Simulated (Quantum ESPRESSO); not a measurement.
# Ti2FeS4 (Heideite): which magnetic order is lowest

Does Ti2FeS4 (Heideite) prefer parallel or opposed moments?

Program: Quantum ESPRESSO 7.5. Level of theory: LDA; plane waves with GBRV 1.5 LDA potentials, no spin-orbit coupling. Results are calculated unless marked as measured.

The database entry behind the starting cell has ideal inner coordinates that were not refined, so it need not match the best structure at ambient conditions.

## 1. The structure

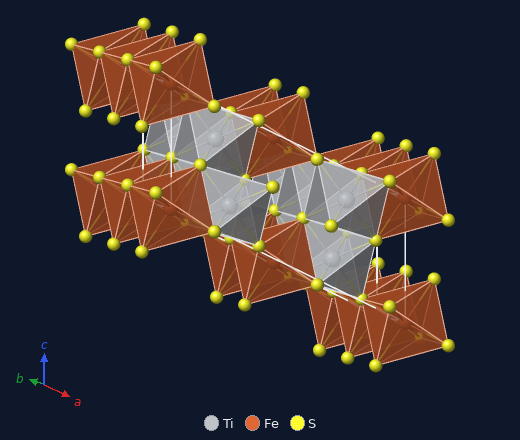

The starting structure, seen slightly off an axis (titanium light grey, iron orange, sulfur yellow). 1×2×1 cells are drawn. This picture shows the conventional cell, with its axes. Some periodic images of atoms are drawn too.

The cell comes from the Crystallography Open Database.

## 2. Run 1, typed as ferro +++

The signs are those of the starting moments on the seeded atoms, the atoms that are given a moment.

pw.in reads:

```
&CONTROL
  calculation = 'scf'
  prefix = 'pwscf'
  outdir = './tmp'
  pseudo_dir = './pseudo'
  disk_io = 'nowf'
/
&SYSTEM
  ibrav = 0
  nat = 7
  ntyp = 3
  ecutwfc = 40
  ecutrho = 280
  nbnd = 46
  occupations = 'smearing'
  smearing = 'fd'
  degauss = 0.00367493
  nspin = 2
  starting_magnetization(1) = 0.0833
  starting_magnetization(2) = 0.25
  starting_magnetization(3) = 0
/
&ELECTRONS
  conv_thr = 1.4d-08
  electron_maxstep = 150
  mixing_beta = 0.3
/
ATOMIC_SPECIES
Ti     47.8670 ti_lda_v1.4.uspp.F.UPF
Fe     55.8450 fe_lda_v1.5.uspp.F.UPF
S      32.0600 s_lda_v1.4.uspp.F.UPF
CELL_PARAMETERS angstrom
   6.6697945058   -1.7185000000    0.0000000000
   6.6697945058    1.7185000000    0.0000000000
  -2.6473131945    0.0000000000    5.3319735418
ATOMIC_POSITIONS crystal
Ti      0.2500000000    0.2500000000    0.2500000000
Ti      0.7500000000    0.7500000000    0.7500000000
Fe      0.0000000000    0.0000000000    0.0000000000
S       0.3750000000    0.3750000000    0.0416700000
S       0.6250000000    0.6250000000    0.9583300000
S       0.8750000000    0.8750000000    0.5416700000
S       0.1250000000    0.1250000000    0.4583300000
K_POINTS automatic
6 6 6 0 0 0
```

The run is started by

```
> OMP_NUM_THREADS=1 mpirun -n 4 pw.x -nk 4 -in pw.in > pw.out
```

Log:

```text
Program PWSCF v.7.5 starts

     Message from routine setup:
     using ibrav=0 with symmetry is DISCOURAGED, use correct ibrav instead

     K-points division:     npool     =       4
     Subspace diagonalization in iterative solution of the eigenvalue problem:

     G-vector sticks info
     --------------------
     sticks:   dense  smooth     PW     G-vecs:    dense   smooth      PW
     Sum        1831    1047    339                65303    28193    5207

     Using Slab Decomposition

     bravais-lattice index     =            0
     lattice parameter (alat)  =      13.0157  a.u.
     unit-cell volume          =     824.8530 (a.u.)^3
     number of atoms/cell      =            7
     number of atomic types    =            3
     number of electrons       =        64.00
     number of Kohn-Sham states=           46
     kinetic-energy cutoff     =      40.0000  Ry
     charge density cutoff     =     280.0000  Ry
     scf convergence threshold =      1.4E-08
     mixing beta               =       0.3000
     number of iterations used =            8  plain     mixing
     Exchange-correlation=  SLA  PZ   NOGX NOGC
                           (   1   1   0   0   0   0   0)

     celldm(1)=  13.015728  celldm(2)=   0.000000  celldm(3)=   0.000000
     celldm(4)=   0.000000  celldm(5)=   0.000000  celldm(6)=   0.000000

     crystal axes: (cart. coord. in units of alat)
               a(1) = (   0.968373  -0.249505   0.000000 )
               a(2) = (   0.968373   0.249505   0.000000 )
               a(3) = (  -0.384358   0.000000   0.774138 )

     reciprocal axes: (cart. coord. in units 2 pi/alat)
               b(1) = (  0.516330 -2.003965  0.256357 )
               b(2) = (  0.516330  2.003965  0.256357 )
               b(3) = ( -0.000000  0.000000  1.291759 )

     PseudoPot. # 1 for Ti read from file:
     ti_lda_v1.4.uspp.F.UPF
     Pseudo is Ultrasoft + core correction, Zval = 12.0
     Generated by new atomic code, or converted to UPF format
     Using radial grid of  851 points,  6 beta functions with:
                l(1) =   0
                l(2) =   0
                l(3) =   1
                l(4) =   1
                l(5) =   2
                l(6) =   2
     Q(r) pseudized with  6 coefficients,  rinner =    1.000   1.000   1.000
                                                       1.000   1.000

     PseudoPot. # 2 for Fe read from file:
     fe_lda_v1.5.uspp.F.UPF
     Pseudo is Ultrasoft + core correction, Zval = 16.0
     Generated by new atomic code, or converted to UPF format
     Using radial grid of  861 points,  6 beta functions with:
                l(1) =   0
                l(2) =   0
                l(3) =   1
                l(4) =   1
                l(5) =   2
                l(6) =   2
     Q(r) pseudized with  8 coefficients,  rinner =    1.000   1.000   1.000
                                                       1.000   1.000

     PseudoPot. # 3 for S  read from file:
     s_lda_v1.4.uspp.F.UPF
     Pseudo is Ultrasoft + core correction, Zval =  6.0
     Generated by new atomic code, or converted to UPF format
     Using radial grid of  907 points,  6 beta functions with:
                l(1) =   0
                l(2) =   0
                l(3) =   1
                l(4) =   1
                l(5) =   2
                l(6) =   2
     Q(r) pseudized with  8 coefficients,  rinner =    1.300   1.300   1.300
                                                       1.300   1.300

     atomic species   valence    mass     pseudopotential
     Ti               12.00    47.86700     Ti( 1.00)
     Fe               16.00    55.84500     Fe( 1.00)
     S                 6.00    32.06000     S ( 1.00)

     Starting magnetic structure
     atomic species   magnetization
     Ti              0.083
     Fe              0.250
     S               0.000

      4 Sym. Ops., with inversion, found

   Cartesian axes

     site n.     atom                  positions (alat units)
         1        Ti     tau(   1) = (   0.3880972   0.0000000   0.1935345  )
         2        Ti     tau(   2) = (   1.1642917   0.0000000   0.5806035  )
         3        Fe     tau(   3) = (   0.0000000   0.0000000   0.0000000  )
         4        S      tau(   4) = (   0.7102639   0.0000000   0.0322583  )
         5        S      tau(   5) = (   0.8421251  -0.0000000   0.7418797  )
         6        S      tau(   6) = (   1.4864584   0.0000000   0.4193273  )
         7        S      tau(   7) = (   0.0659306   0.0000000   0.3548107  )

     number of k points=    68  Fermi-Dirac smearing, width (Ry)=  0.0037
                       cart. coord. in units 2pi/alat
        k(    1) = (   0.0000000   0.0000000   0.0000000), wk =   0.0046296
        k(    2) = (   0.0000000   0.0000000   0.2152932), wk =   0.0092593
        k(    3) = (   0.0000000   0.0000000   0.4305864), wk =   0.0092593
        k(    4) = (   0.0000000   0.0000000  -0.6458797), wk =   0.0046296
        k(    5) = (   0.0860550   0.3339941   0.0427261), wk =   0.0185185
        [... 63 further k-points ...]

     Dense  grid:    65303 G-vectors     FFT dimensions: (  72,  72,  60)

     Smooth grid:    28193 G-vectors     FFT dimensions: (  54,  54,  45)

     Check: negative core charge=   -0.000014
     Generating pointlists ...
     new r_m :   0.1486 (alat units)  1.9343 (a.u.) for type    1
     new r_m :   0.1487 (alat units)  1.9352 (a.u.) for type    2
     new r_m :   0.1486 (alat units)  1.9343 (a.u.) for type    3

     Initial potential from superposition of free atoms

     starting charge      60.9998, renormalised to      64.0000

     negative rho (up, down):  1.191E-03 1.006E-03
     Starting wfcs are   49 randomized atomic wfcs

     Self-consistent Calculation

     iteration #  1     ecut=    40.00 Ry     beta= 0.30
     Davidson diagonalization with overlap
     ethr =  1.00E-02,  avg # of iterations =  5.0

     negative rho (up, down):  7.184E-04 8.402E-04

     total energy              =    -581.29597328 Ry
     estimated scf accuracy    <      10.39943689 Ry

     total magnetization       =     3.53 Bohr mag/cell
     absolute magnetization    =     3.84 Bohr mag/cell

     iteration #  2     ecut=    40.00 Ry     beta= 0.30
     Davidson diagonalization with overlap
     ethr =  1.00E-02,  avg # of iterations =  3.0

     negative rho (up, down):  8.265E-04 9.384E-04

     total energy              =    -585.33222862 Ry
     estimated scf accuracy    <      33.49697675 Ry

     total magnetization       =     0.18 Bohr mag/cell
     absolute magnetization    =     0.41 Bohr mag/cell

     iteration #  3     ecut=    40.00 Ry     beta= 0.30
     Davidson diagonalization with overlap
     ethr =  1.00E-02,  avg # of iterations =  2.0

     negative rho (up, down):  8.600E-04 9.754E-04

     total energy              =    -585.46456654 Ry
     estimated scf accuracy    <       8.76746597 Ry

     total magnetization       =     1.23 Bohr mag/cell
     absolute magnetization    =     1.32 Bohr mag/cell

     [... further iterations left out ...]

     iteration # 16     ecut=    40.00 Ry     beta= 0.30
     Davidson diagonalization with overlap
     ethr =  8.50E-09,  avg # of iterations =  1.0

     negative rho (up, down):  8.887E-04 5.598E-04

     total energy              =    -585.74253477 Ry
     estimated scf accuracy    <       0.00000330 Ry

     total magnetization       =     2.50 Bohr mag/cell
     absolute magnetization    =     3.56 Bohr mag/cell

     iteration # 17     ecut=    40.00 Ry     beta= 0.30
     Davidson diagonalization with overlap
     ethr =  5.16E-09,  avg # of iterations =  1.0

     negative rho (up, down):  8.888E-04 5.595E-04

     total energy              =    -585.74253499 Ry
     estimated scf accuracy    <       0.00000020 Ry

     total magnetization       =     2.50 Bohr mag/cell
     absolute magnetization    =     3.55 Bohr mag/cell

     iteration # 18     ecut=    40.00 Ry     beta= 0.30
     Davidson diagonalization with overlap
     ethr =  3.12E-10,  avg # of iterations =  4.2

     negative rho (up, down):  8.885E-04 5.598E-04

     total energy              =    -585.74253507 Ry
     estimated scf accuracy    <       0.00000004 Ry

     total magnetization       =     2.50 Bohr mag/cell
     absolute magnetization    =     3.55 Bohr mag/cell

     iteration # 19     ecut=    40.00 Ry     beta= 0.30
     Davidson diagonalization with overlap
     ethr =  5.52E-11,  avg # of iterations =  3.3

     negative rho (up, down):  8.882E-04 5.600E-04

     Magnetic moment per site  (integrated on atomic sphere of radius R)
     atom   1 (R=0.149)  charge=  9.7538  magn= -0.1874
     atom   2 (R=0.149)  charge=  9.7538  magn= -0.1874
     atom   3 (R=0.149)  charge= 14.2670  magn=  2.7129
     atom   4 (R=0.149)  charge=  4.3373  magn=  0.0506
     atom   5 (R=0.149)  charge=  4.3373  magn=  0.0506
     atom   6 (R=0.149)  charge=  4.2974  magn=  0.0360
     atom   7 (R=0.149)  charge=  4.2974  magn=  0.0360

     End of self-consistent calculation

     Number of k-points >= 100: set verbosity='high' to print the bands.

     the Fermi energy is     9.6638 ev

!    total energy              =    -585.74253508 Ry
     estimated scf accuracy    <          4.4E-09 Ry
     smearing contrib. (-TS)   =      -0.00372666 Ry
     internal energy E=F+TS    =    -585.73880842 Ry

     The total energy is F=E-TS. E is the sum of the following terms:
     one-electron contribution =    -320.27169748 Ry
     hartree contribution      =     183.26227574 Ry
     xc contribution           =     -98.22854028 Ry
     ewald contribution        =    -350.50084640 Ry

     total magnetization       =     2.50 Bohr mag/cell
     absolute magnetization    =     3.55 Bohr mag/cell

     convergence has been achieved in  19 iterations

=------------------------------------------------------------------------------=
   JOB DONE.
=------------------------------------------------------------------------------=
```

Run time: 4.5 min. Hardware: 4 MPI ranks of Intel Xeon 6975P-C (Granite Rapids), shared host; peak memory 1 GiB; 18 min of CPU time.

Spin moment in the atom's sphere by atom:

```
atom  spin moment in the atom's sphere (μB)
 Ti1                                  -0.19
 Ti2                                  -0.19
 Fe3                                   2.71
  S4                                   0.05
  S5                                   0.05
  S6                                   0.04
  S7                                   0.04
```

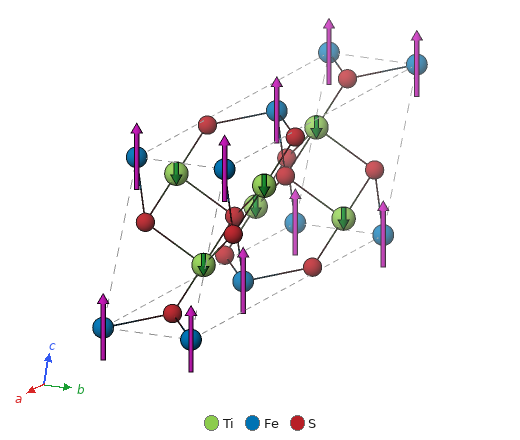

Spin moment in the atom's sphere as arrows, the longest 2.71 μB. Up and down stand for the sign. Arrows give size and sign along the axis of quantisation, drawn up and down the page. Each arrow also spans its atom, so small moments look longer than they are. The two directions have two colours. Some periodic images of atoms are drawn too.

This step gave:

| Quantity | Value |
| --- | --- |
| smearing term TS | 0.05070 eV |
| magnetization | 2.501 μB |
| absolute magnetization | 3.552 μB |
| final state | ferrimagnetic |

The typed signs were not kept.

## 3. Run 2 (ferri ++−)

Edit pw.in of step 2 so:

```diff
@@ -13,3 +13,3 @@
   ecutrho = 280
-  nbnd = 46
+  nbnd = 44
   occupations = 'smearing'
@@ -19,3 +19,3 @@
   starting_magnetization(1) = 0.0833
-  starting_magnetization(2) = 0.25
+  starting_magnetization(2) = -0.25
   starting_magnetization(3) = 0
```

Log:

```text
[banner, memory and clock lines left out]
Program PWSCF v.7.5 starts

     Message from routine setup:
     using ibrav=0 with symmetry is DISCOURAGED, use correct ibrav instead

     bravais-lattice index     =            0
     lattice parameter (alat)  =      13.0157  a.u.
     unit-cell volume          =     824.8530 (a.u.)^3
     number of atoms/cell      =            7
     number of atomic types    =            3
     number of electrons       =        64.00
     number of Kohn-Sham states=           44
     kinetic-energy cutoff     =      40.0000  Ry
     charge density cutoff     =     280.0000  Ry
     scf convergence threshold =      1.4E-08
     mixing beta               =       0.3000
     number of iterations used =            8  plain     mixing
     Exchange-correlation=  SLA  PZ   NOGX NOGC
                           (   1   1   0   0   0   0   0)

     celldm(1)=  13.015728  celldm(2)=   0.000000  celldm(3)=   0.000000
     celldm(4)=   0.000000  celldm(5)=   0.000000  celldm(6)=   0.000000

     crystal axes: (cart. coord. in units of alat)
               a(1) = (   0.968373  -0.249505   0.000000 )
               a(2) = (   0.968373   0.249505   0.000000 )
               a(3) = (  -0.384358   0.000000   0.774138 )

     reciprocal axes: (cart. coord. in units 2 pi/alat)
               b(1) = (  0.516330 -2.003965  0.256357 )
               b(2) = (  0.516330  2.003965  0.256357 )
               b(3) = ( -0.000000  0.000000  1.291759 )

     PseudoPot. # 1 for Ti read from file:
     ti_lda_v1.4.uspp.F.UPF
     Pseudo is Ultrasoft + core correction, Zval = 12.0

     PseudoPot. # 2 for Fe read from file:
     fe_lda_v1.5.uspp.F.UPF
     Pseudo is Ultrasoft + core correction, Zval = 16.0

     PseudoPot. # 3 for S  read from file:
     s_lda_v1.4.uspp.F.UPF
     Pseudo is Ultrasoft + core correction, Zval =  6.0

     atomic species   valence    mass     pseudopotential
     Ti               12.00    47.86700     Ti( 1.00)
     Fe               16.00    55.84500     Fe( 1.00)
     S                 6.00    32.06000     S ( 1.00)

     Starting magnetic structure
     atomic species   magnetization
     Ti              0.083
     Fe             -0.250
     S               0.000

      4 Sym. Ops., with inversion, found

   Cartesian axes

     site n.     atom                  positions (alat units)
         1        Ti     tau(   1) = (   0.3880972   0.0000000   0.1935345  )
         2        Ti     tau(   2) = (   1.1642917   0.0000000   0.5806035  )
         3        Fe     tau(   3) = (   0.0000000   0.0000000   0.0000000  )
         4        S      tau(   4) = (   0.7102639   0.0000000   0.0322583  )
         5        S      tau(   5) = (   0.8421251  -0.0000000   0.7418797  )
         6        S      tau(   6) = (   1.4864584   0.0000000   0.4193273  )
         7        S      tau(   7) = (   0.0659306   0.0000000   0.3548107  )

     number of k points=    68  Fermi-Dirac smearing, width (Ry)=  0.0037
                       cart. coord. in units 2pi/alat
        k(    1) = (   0.0000000   0.0000000   0.0000000), wk =   0.0046296
        k(    2) = (   0.0000000   0.0000000   0.2152932), wk =   0.0092593
        k(    3) = (   0.0000000   0.0000000   0.4305864), wk =   0.0092593
        k(    4) = (   0.0000000   0.0000000  -0.6458797), wk =   0.0046296
        k(    5) = (   0.0860550   0.3339941   0.0427261), wk =   0.0185185
        [... 63 further k-points ...]

     Dense  grid:    65303 G-vectors     FFT dimensions: (  72,  72,  60)

     Smooth grid:    28193 G-vectors     FFT dimensions: (  54,  54,  45)

     Check: negative core charge=   -0.000014
     Generating pointlists ...
     new r_m :   0.1486 (alat units)  1.9343 (a.u.) for type    1
     new r_m :   0.1487 (alat units)  1.9352 (a.u.) for type    2
     new r_m :   0.1486 (alat units)  1.9343 (a.u.) for type    3

     Initial potential from superposition of free atoms

     starting charge      60.9998, renormalised to      64.0000

     negative rho (up, down):  1.191E-03 1.006E-03
     Starting wfcs are   49 randomized atomic wfcs

     Self-consistent Calculation

     iteration #  1     ecut=    40.00 Ry     beta= 0.30
     Davidson diagonalization with overlap
     ethr =  1.00E-02,  avg # of iterations =  3.8

     negative rho (up, down):  7.157E-04 8.383E-04

     total energy              =    -581.45234571 Ry
     estimated scf accuracy    <      10.06958000 Ry

     total magnetization       =    -1.57 Bohr mag/cell
     absolute magnetization    =     3.95 Bohr mag/cell

     iteration #  2     ecut=    40.00 Ry     beta= 0.30
     Davidson diagonalization with overlap
     ethr =  1.00E-02,  avg # of iterations =  3.1

     negative rho (up, down):  8.233E-04 9.364E-04

     total energy              =    -585.32173141 Ry
     estimated scf accuracy    <      32.74626169 Ry

     total magnetization       =     0.02 Bohr mag/cell
     absolute magnetization    =     0.44 Bohr mag/cell

     [... further iterations left out ...]

     iteration # 18     ecut=    40.00 Ry     beta= 0.30
     Davidson diagonalization with overlap
     ethr =  2.30E-10,  avg # of iterations =  2.9

     negative rho (up, down):  5.602E-04 8.880E-04

     total energy              =    -585.74253507 Ry
     estimated scf accuracy    <       0.00000002 Ry

     total magnetization       =    -2.50 Bohr mag/cell
     absolute magnetization    =     3.55 Bohr mag/cell

     iteration # 19     ecut=    40.00 Ry     beta= 0.30
     Davidson diagonalization with overlap
     ethr =  2.52E-11,  avg # of iterations =  4.8

     negative rho (up, down):  5.601E-04 8.882E-04

     Magnetic moment per site  (integrated on atomic sphere of radius R)
     atom   1 (R=0.149)  charge=  9.7538  magn=  0.1873
     atom   2 (R=0.149)  charge=  9.7538  magn=  0.1873
     atom   3 (R=0.149)  charge= 14.2670  magn= -2.7132
     atom   4 (R=0.149)  charge=  4.3373  magn= -0.0506
     atom   5 (R=0.149)  charge=  4.3373  magn= -0.0506
     atom   6 (R=0.149)  charge=  4.2974  magn= -0.0360
     atom   7 (R=0.149)  charge=  4.2974  magn= -0.0360

     End of self-consistent calculation

     Number of k-points >= 100: set verbosity='high' to print the bands.

     the Fermi energy is     9.6639 ev

!    total energy              =    -585.74253508 Ry
     estimated scf accuracy    <          5.1E-09 Ry
     smearing contrib. (-TS)   =      -0.00372717 Ry
     internal energy E=F+TS    =    -585.73880791 Ry

     The total energy is F=E-TS. E is the sum of the following terms:
     one-electron contribution =    -320.27215387 Ry
     hartree contribution      =     183.26282681 Ry
     xc contribution           =     -98.22863445 Ry
     ewald contribution        =    -350.50084640 Ry

     total magnetization       =    -2.50 Bohr mag/cell
     absolute magnetization    =     3.55 Bohr mag/cell

     convergence has been achieved in  19 iterations
```

It took 4.5 min on 4 MPI ranks; peak memory 0.98 GiB.

[end of part 1 of 2]

[Logs and program files are shortened in this print: banners, set-up blocks, solver, clock and traceback lines can be left out without a mark of their own.]

[Logs are printed without paths, hosts, clocks, repeated set-up lines and the standing remarks that a program may print on its own settings, such as how far it seeks lower states.]

[Hosts, paths, dates, database ids (printed as entryN), source tags and the programs' standing remarks are cut or masked in the printed files.]

[Where a cell is said to come from a database of computed structures, the database is the Materials Project.]
